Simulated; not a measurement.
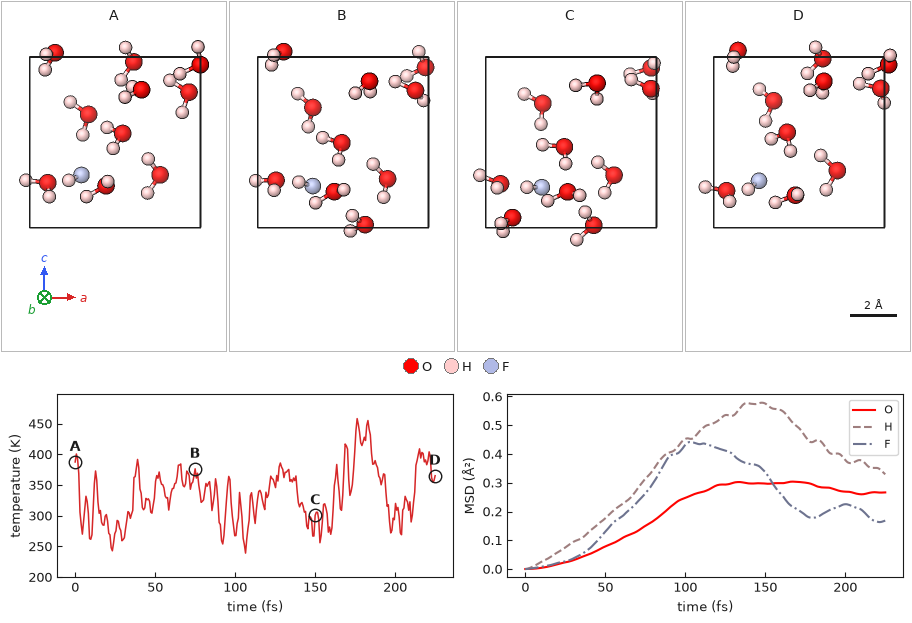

Molecular dynamics of a periodic cell with 10 H2O + 1 HF at 0.765 g/cm³, 225 fs long. Frames (A at 0 fs, B at 75 fs, C at 150 fs, D at 225 fs) and the history of the run. A ball-and-stick model of the simulation cell, seen along the b axis. Atoms that leave the cell re-enter on the other side.

The calculation used DFT PBE, scalar-relativistic, plane waves, PAW. Run with plane-wave cutoff 420 eV; k-point mesh 1 × 1 × 1; Fermi-Dirac smearing 0.02 eV; low-accuracy preset; Langevin thermostat (NVT); set temperature 400 K; time step 0.75 fs; H given the mass 2.014 u; friction 0.02 per fs.

Q: What do the frames and curves show?

A: In the second half of the run the atoms are, in the root-mean-square, this far from where they began (common drift taken out): H 0.69 Å, O 0.54 Å, F 0.52 Å. The heavy atoms stay within a fraction of a molecule's size of their starting places; so short a run doesn't tell a liquid from a solid. Over the second half the temperature averages 347 K (spread ±47 K). The potential energy in the second half lies on average 36.1 meV per atom above the first frame.

Limits of the set-up: the program's low-accuracy preset was used; masses were changed (H 2.014 u), which shifts the vibrations; the periodic images lie only 7.6 Å apart, so the values are limited by the cell's size.

Timing: the PBE dynamics run behind this (32 atoms in its input) needed 3.7 min of wall time on one thread of AMD EPYC 9R45 (Zen 5), with a peak memory of 0.52 GiB. The command was `dft run input.yaml --threads 1 --pin off --max-ram 3072MiB --backend cpu --events-out ev --progress --plain --runs-dir out`. The host was shared with other jobs. The program was a development build.
